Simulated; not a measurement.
Cd₁₂O: several calculations on one system

**1. Relaxation**

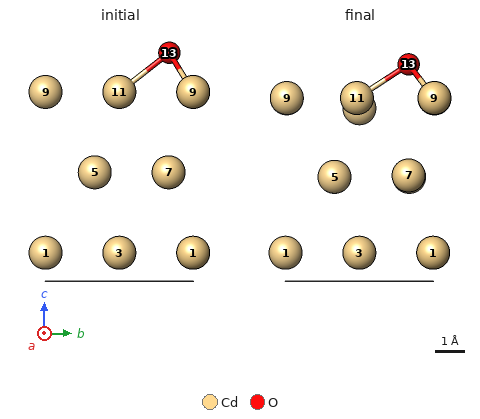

The structure of a slab of composition Cd₁₂O before (left) and after (right) a constrained relaxation, at one scale.

A ball-and-stick model of the cell of the calculation, outlined in the plane, without the vacuum, seen along the a axis.

It is O on Cd(0001), set down by a guess. The run prepares the start of a later molecular dynamics calculation, from a guessed geometry. 4 atoms are held fixed.

These are results of DFT PBE-D3(BJ), scalar-relativistic, plane waves, PAW, not measurements. Settings: plane-wave cutoff 420 eV; k-point mesh 2 × 2 × 1; occupations fermi dirac; smearing width 0.15 eV; no spin polarisation; atoms relaxed in a fixed cell; force threshold 0.08 eV/Å; at most 25 steps.

> What changed between the two?

The atom that moves furthest is a Cd atom (0.57 Å along the normal (−c)). By element the largest moves are Cd 0.57 Å, O 0.41 Å. The lattice vectors keep their values. Among the contacts that change: Cd–Cd 2.980 → 2.832 Å, Cd–O 2.230 → 2.158 Å, Cd–O 2.148 → 2.159 Å. Among the angles between lasting bonds that change: Cd–O–Cd 84.0° → 93.0°, Cd–O–Cd 85.8° → 92.9°. The energy falls by 0.397 eV per cell of the calculation in 3 accepted moves (4 points after the start). Largest force component left free by the constraints: 0.71 eV/Å at the start, 0.02 eV/Å at the end. 1 step only repeated the SCF at the same geometry.

Limits of the set-up: the k-point mesh may be coarse for a cell with partly filled bands; the periodic images lie only 6.0 Å apart, so the values are limited by the cell's size.

**2. Energy conservation**

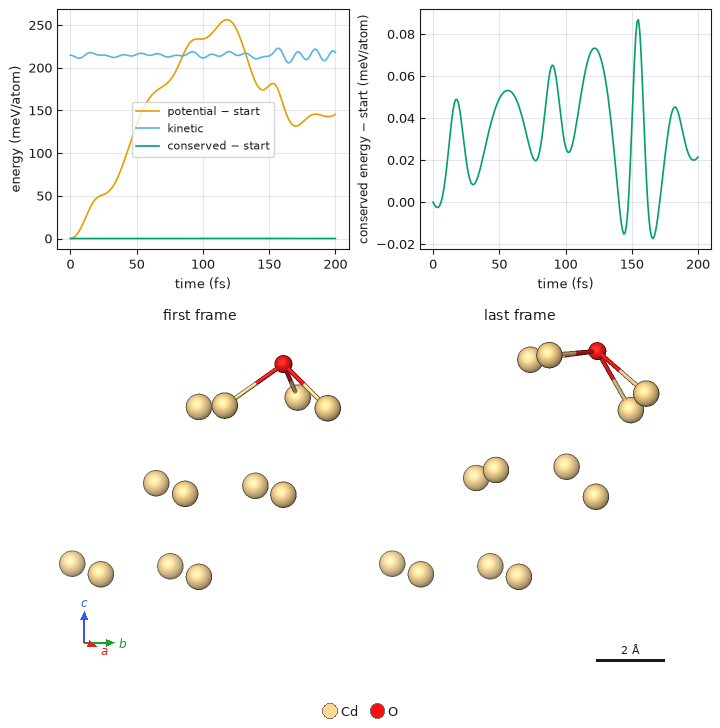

Molecular dynamics of O on Cd(0001) (13 atoms in the cell), 200 fs long. Style: ball-and-stick. Shown: the simulation cell, with the vacuum cut short, slightly off an axis. Bonds to atoms that aren't drawn are left out.

Level of theory: DFT PBE-D3(BJ), scalar-relativistic, plane waves, PAW. Set-up: plane-wave cutoff 420 eV; k-point mesh 2 × 2 × 1; Fermi-Dirac smearing 0.15 eV; 4 atoms held fixed; Nosé-Hoover thermostat (NVT); set temperature 2400 K; time step 1 fs; thermostat time 3.0 fs.

> Is this trajectory numerically sound?

The conserved quantity stays between −0.017 and 0.087 meV per atom of its start. A straight-line fit has a slope that amounts to +0.0011 meV per atom over 200 fs (under 0.1 % of the mean kinetic energy), its mean offset in the second half is under 0.1 %, and the ripple about the line is 0.8 % of the kinetic energy's fluctuation. With a drift under 2 % and a ripple under 7 %, the integration is accurate. The thermostat's time constant is so short that it disturbs the motion. Over the second half the temperature averages 2401 K (spread ±42 K). The potential energy still changes at the end, so equilibrium isn't shown. The potential energy in the second half lies on average 186 meV per atom above the first frame.

Limits of the set-up: the k-point mesh may be coarse for a cell with partly filled bands; the periodic images lie only 6.0 Å apart, so the values are limited by the cell's size.

**3. Energy conservation**

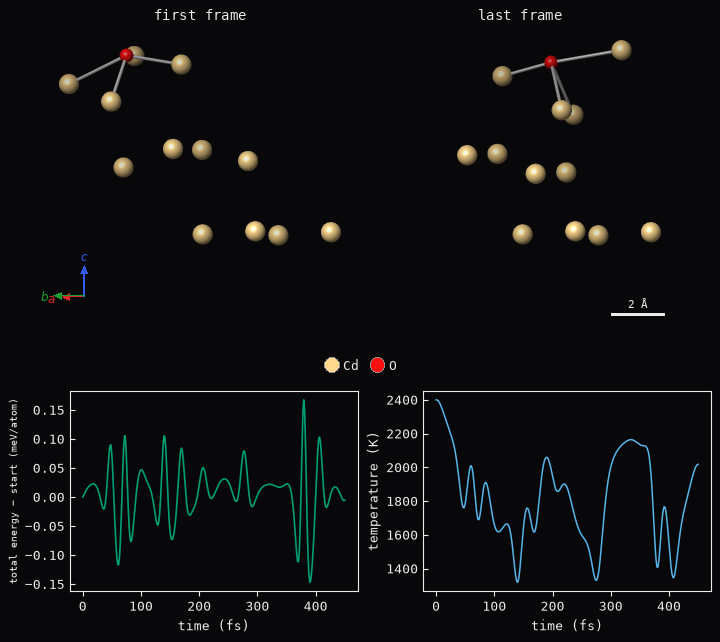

First-principles dynamics of O on Cd(0001) (13 atoms in the cell), 450 fs long. It starts from the last geometry of an earlier run, with fresh velocities. A ball-and-stick model of the simulation cell, with the vacuum cut short, seen from a free direction. Bonds to atoms that aren't drawn are left out.

Computed with DFT PBE-D3(BJ), scalar-relativistic, plane waves, PAW. Run with plane-wave cutoff 420 eV; k-point mesh 2 × 2 × 1; Fermi-Dirac smearing 0.15 eV; 4 atoms held fixed; constant energy (NVE); velocities drawn for 2400 K; time step 1.5 fs.

Input
```yaml
crystal:
  lattice:
    - [5.96, 0.0, 0.0]
    - [2.98, 5.161511, 0.0]
    - [0.0, 0.0, 16.62028]
  atoms:
    - { symbol: Cd, position: [0.0, 0.0, 0.0601675] }
    - { symbol: Cd, position: [0.5, 0.0, 0.0601675] }
    - { symbol: Cd, position: [0.0, 0.5, 0.0601675] }
    - { symbol: Cd, position: [0.5, 0.5, 0.0601675] }
    - { symbol: Cd, position: [-0.20000274, 0.29554365, 0.26080429] }
    - { symbol: Cd, position: [0.2961784, 0.34191187, 0.22773397] }
    - { symbol: Cd, position: [-0.17669132, 0.79832593, 0.21829868] }
    - { symbol: Cd, position: [0.38297191, 0.77706335, 0.25520644] }
    - { symbol: Cd, position: [0.0812431, -0.02078622, 0.41432935] }
    - { symbol: Cd, position: [0.58346796, 0.04624455, 0.36653311] }
    - { symbol: Cd, position: [0.23355474, 0.44132099, 0.48388695] }
    - { symbol: Cd, position: [0.70500037, 0.49852515, 0.45619151] }
    - { symbol: O, position: [0.75686266, 0.8247345, 0.47658304] }
basis:
  ecutwfc: 420.0
kpoints:
  mp_grid: { grid: [2, 2, 1] }
hamiltonian:
  xc: pbe
  dispersion: d3bj
scf:
  occupations: { method: fermi_dirac, width: 0.15 }
  lower_state_search: "off"
md:
  timestep: 1.5
  n_steps: 300
  ensemble: nve
  temperature: 2400.0
  initial_velocities: maxwell_boltzmann
  seed: 804493
  constraints: [{ sites: [0, 1, 2, 3] }]
```

Command:
```bash
dft run input.yaml --threads 2 --pin off --max-ram 5120MiB --backend cpu --events-out ev --progress --plain --runs-dir out
```

> Is this trajectory numerically sound?

The total energy stays between −0.15 and 0.17 meV per atom of its start. A straight-line fit has a slope that amounts to −0.0015 meV per atom over 450 fs (under 0.1 % of the mean kinetic energy), its mean offset in the second half is under 0.1 %, and the ripple about the line is 0.2 % of the kinetic energy's fluctuation. With a drift under 2 % and a ripple under 7 %, the integration is accurate. Over the second half the temperature averages 1796 K (spread ±270 K). The potential energy in the second half lies on average 54.0 meV per atom above the first frame.

Limits of the set-up: the periodic images lie only 6.0 Å apart, so the values are limited by the cell's size.

The run took 20 min on 2 threads of Intel(R) Xeon(R) Platinum 8488C (Sapphire Rapids), on a shared host, peak memory 1.3 GiB.
